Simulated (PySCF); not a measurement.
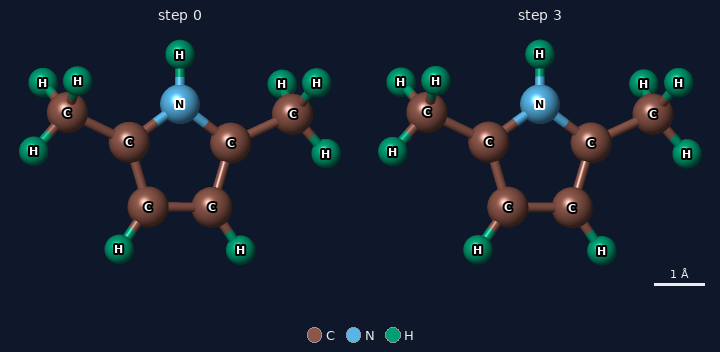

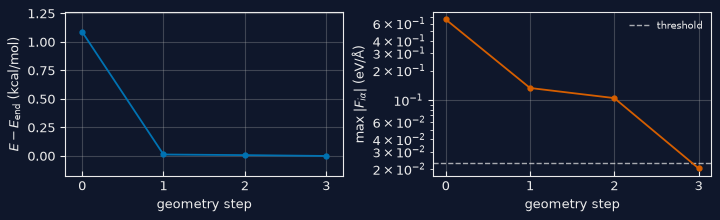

First and last geometry of a relaxation of C₆H₉N, with the history of the run. The picture is a ball-and-stick view, seen at a tilt.

The start comes from GFN2-xTB.

Theory: PBE0-D3(BJ)/def2-SVP geometry optimisation, gas phase (PySCF 2.14.0, density-fitted response routines). 

Question: Read the history and describe the run.

Answer: It converged. The atom that moves furthest after the best rigid fit is an H atom (0.044 Å). By element the largest moves are H 0.044 Å, C 0.013 Å, N 0.002 Å. Near-neighbour distances that change, for instance: C–H 1.072 → 1.088 Å, C–H 1.091 → 1.103 Å, C–C 1.412 → 1.424 Å, C–C 1.369 → 1.380 Å. After 3 geometry steps the energy has fallen by 1.09 kcal/mol. The largest force component goes from 0.66 to 0.02 eV/Å.

The PBE0-D3(BJ)/def2-SVP geometry optimisation behind this (16 atoms in its input) took 30 s (wall time) on one thread (processor not recorded).
